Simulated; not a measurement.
# Calculations on CH5AlB

### Relaxation

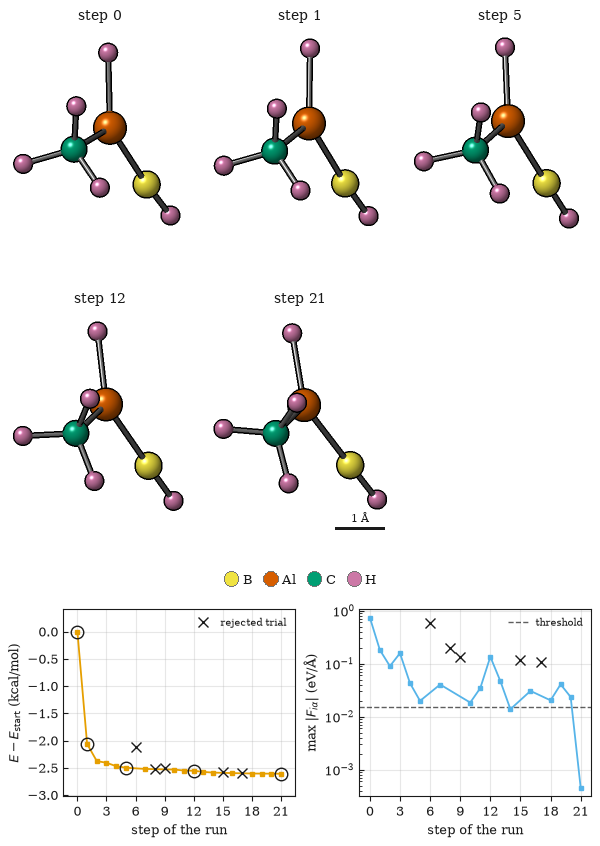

Frames of a relaxation of CH5AlB (multiplicity 2), marked on the history of the run. The picture is a ball-and-stick view, seen from a free direction.

The run was meant to prepare an end point of a later path (torsion) calculation, from a guessed geometry; whether the relaxed structure still is that end point isn't judged here.

Computed with UKS r2SCANh-D4/6-31G* in the program. (collinear spin; force threshold 0.015 eV/Å; at most 40 steps)

Describe the path.

After 16 accepted moves (21 points after the start) the energy has fallen by 2.61 kcal/mol. Largest force component: 0.74 eV/Å at the start, 0.00045 eV/Å at the end. The line search rejected the trial steps at points 6, 8, 9, 15, 17 of the run, counted from 0. The forces were under the threshold at step 14 (counted from 0), but the run went on from there. An H atom moves most after the best rigid fit: 0.53 Å. By element the largest moves are H 0.53 Å, B 0.18 Å, Al 0.17 Å, C 0.05 Å. Near-neighbour distances that change, for instance: Al–C 1.999 → 1.966 Å, B–H 1.164 → 1.190 Å, Al–H 1.573 → 1.598 Å, Al–B 2.019 → 2.041 Å. Among the angles between lasting bonds that change: C–Al–H 109.3° → 121.9°, B–Al–C 131.3° → 122.4°, Al–C–H 114.4° → 110.5°. Among other motions, groups turn about Al–C by about 35°. From step 0 to 1: an H atom moves most (0.19 Å), energy −2.06 kcal/mol. From step 1 to 5: an H atom moves most (0.16 Å), energy −0.44 kcal/mol. From step 5 to 12: H atoms move most (0.20 Å), energy −0.06 kcal/mol. From step 12 to 21: H atoms move most (0.17 Å), energy −0.05 kcal/mol.

### Relaxation

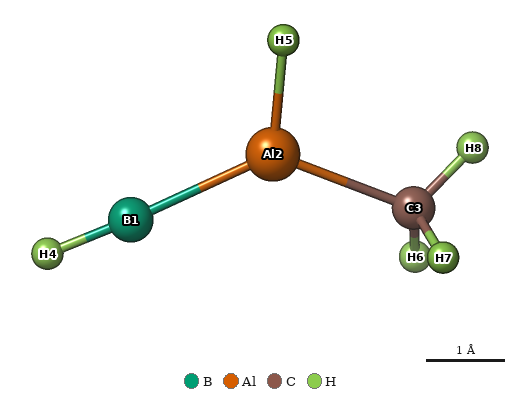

Starting structure of CH₅AlB (multiplicity 2). The picture is a ball-and-stick view, seen at a tilt.

The run was meant to prepare an end point of a later path (torsion) calculation, from a guessed geometry; whether the relaxed structure still is that end point isn't judged here.

Theory: UKS r2SCANh-D4/6-31G* in the program.

Input file:
```yaml
crystal:
  periodic: [false, false, false]
  atoms:
    - { symbol: B, position_ang: [-1.9143, 0.77568, -1.10325] }
    - { symbol: Al, position_ang: [-0.00502, 0.52453, -0.49782] }
    - { symbol: C, position_ang: [0.79948, -0.7036, 0.85941] }
    - { symbol: H, position_ang: [-2.99594, 0.90614, -1.5126] }
    - { symbol: H, position_ang: [1.13514, 1.37917, -1.16504] }
    - { symbol: H, position_ang: [0.33331, -1.697, 0.90625] }
    - { symbol: H, position_ang: [0.67618, -0.27049, 1.86401] }
    - { symbol: H, position_ang: [1.87562, -0.88687, 0.7306] }
magnetization:
  spin_polarized: true
  initial_magnetization: 1
basis:
  gaussian: { orbitals: "6-31G*" }
hamiltonian:
  xc: r2scanh
  dispersion: d4
relax:
  f_tol: 0.015
  max_steps: 40
```

Command:
```bash
dft run input.yaml --threads 1 --pin off --max-ram 2048MiB --backend cpu --events-out ev --progress --plain --runs-dir out
```

### Predict the outcome.

After 15 accepted moves (16 points after the start) the energy has fallen by 2.96 kcal/mol. The largest force component goes from 0.89 to 0.014 eV/Å. The line search rejected the trial step at point 13 of the run, counted from 0. The forces were under the threshold at step 14 (counted from 0), but the run went on from there. The atom that moves furthest after the best rigid fit is H8 (0.53 Å). Largest moves by element: H 0.53 Å, B 0.19 Å, Al 0.17 Å, C 0.05 Å. Among the contacts that change: Al2–C3 1.999 → 1.966 Å, B1–H4 1.164 → 1.190 Å, Al2–H5 1.573 → 1.598 Å, B1–Al2 2.019 → 2.042 Å. Among the angles between lasting bonds that change: C3–Al2–H5 109.3° → 121.9°, B1–Al2–C3 131.3° → 122.4°, Al2–C3–H8 114.6° → 110.6°. Among other motions, groups turn about Al2–C3 by about 35°.

Final geometry:

```xyz
8

B    -1.7990    0.6317   -1.1495
Al    0.1139    0.6214   -0.4364
C     0.7468   -0.7150    0.8588
H    -2.9113    0.6539   -1.5726
H     1.0692    1.7744   -0.9943
H    -0.0119   -1.4536    1.1344
H     1.0849   -0.2262    1.7812
H     1.6119   -1.2590    0.4599
```

The end point in the same view:

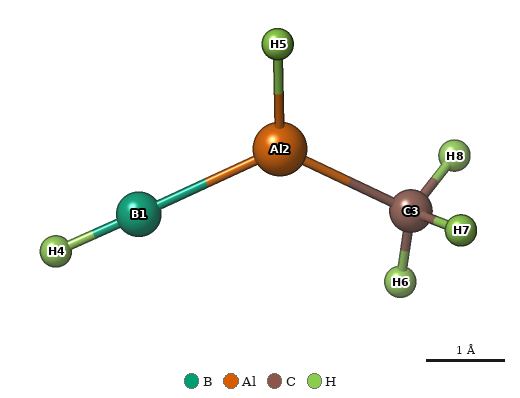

### Path

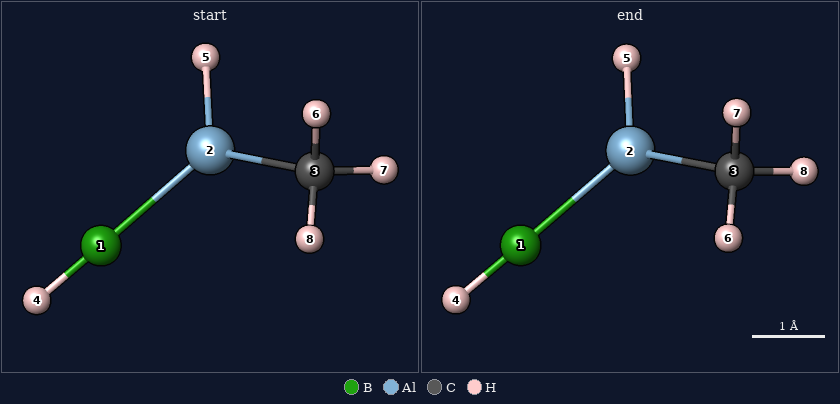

The two relaxed end points of a path for CH₅AlB (multiplicity 2). Style: ball-and-stick. Shown at a tilt.

These are results of UKS r2SCANh-D4/6-31G*, not measurements.

Input
```yaml
crystal:
  periodic: [false, false, false]
  atoms:
    - { symbol: B, position_ang: [-1.798188, 0.625276, -1.144391] }
    - { symbol: Al, position_ang: [0.119879, 0.618994, -0.445707] }
    - { symbol: C, position_ang: [0.767477, -0.717251, 0.842118] }
    - { symbol: H, position_ang: [-2.912628, 0.64355, -1.561968] }
    - { symbol: H, position_ang: [1.067569, 1.774505, -1.010989] }
    - { symbol: H, position_ang: [1.102805, -0.22985, 1.765708] }
    - { symbol: H, position_ang: [1.636495, -1.25121, 0.439157] }
    - { symbol: H, position_ang: [0.016581, -1.464014, 1.116072] }
magnetization:
  spin_polarized: true
  initial_magnetization: 1
basis:
  gaussian: { orbitals: "6-31G*" }
hamiltonian:
  xc: r2scanh
  dispersion: d4
neb:
  order_check: false
  images: 9
  f_tol: 0.05
  max_iterations: 25
  initial_path: idpp
  final_atoms:
    - { symbol: B, position_ang: [-1.82936608, 0.81246775, -0.96264913] }
    - { symbol: Al, position_ang: [0.14851466, 0.44807216, -0.61174338] }
    - { symbol: C, position_ang: [0.76228058, -0.69052329, 0.86832031] }
    - { symbol: H, position_ang: [-2.97790218, 1.0377042, -1.17896182] }
    - { symbol: H, position_ang: [1.17309306, 1.15204486, -1.61574457] }
    - { symbol: H, position_ang: [-0.05222073, -1.12021722, 1.45914989] }
    - { symbol: H, position_ang: [1.40313712, -0.11976622, 1.55213467] }
    - { symbol: H, position_ang: [1.37245358, -1.51978225, 0.48949403] }
```

Run as
```bash
dft run input.yaml --threads 1 --pin off --max-ram 2048MiB --backend cpu --events-out ev --progress --plain --runs-dir out
```

**Predict the minimum-energy path and its barrier.**

The barrier is about 0.011 eV in both directions, with image 5 at the top; the ends have the same energy. The motion is a rotation about the Al2–C3 bond by about 120°. No bond forms or breaks between the ends. The band converged in 3 iterations. The largest component of the band force went from 0.34 to 0.013 eV/Å. The climbing image converged on the top of the path. Its vibrational analysis gives one imaginary mode (73i cm⁻¹), as a transition state must have. So low a barrier is close to what the force threshold can resolve.

Energies of the converged images:

| image | path (Å) | E (eV) |
| --- | --- | --- |
| 0 | 0.00 | 0.000 |
| 1 | 0.31 | 0.001 |
| 2 | 0.62 | 0.004 |
| 3 | 0.93 | 0.007 |
| 4 | 1.25 | 0.010 |
| 5 | 1.56 | 0.011 |
| 6 | 1.88 | 0.009 |
| 7 | 2.19 | 0.007 |
| 8 | 2.51 | 0.003 |
| 9 | 2.83 | 0.001 |
| 10 | 3.14 | 0.000 |

The geometry at the top of the path:

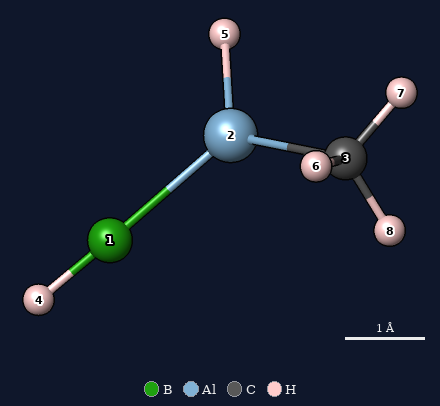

The run took 3.3 min on 1 thread of Arm Neoverse V2 (shared host), peak memory 0.18 GiB.
